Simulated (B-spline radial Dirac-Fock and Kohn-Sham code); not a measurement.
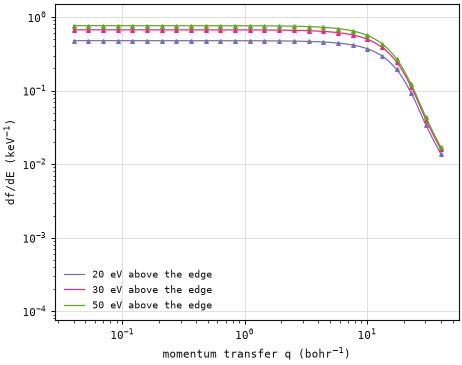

**Figure.** The generalised oscillator strength of one subshell against momentum transfer, at the energies in the key. The figure is for the roentgenium atom, M4 (3d3/2) edge at 6457.9 eV (a computed orbital energy). The calculation used first Born approximation, a Dirac–Hartree–Slater potential with a Latter tail, continuum alone (no white lines) (a B-spline radial atomic code).

Summarise the result.

At 50 eV above the edge the optical limit (small q) is 0.764 keV⁻¹; the strength is flat at small q (the dipole region) and has dropped to half near q ≈ 14 bohr⁻¹. At 20 eV above the edge the optical limit is 0.478 keV⁻¹.
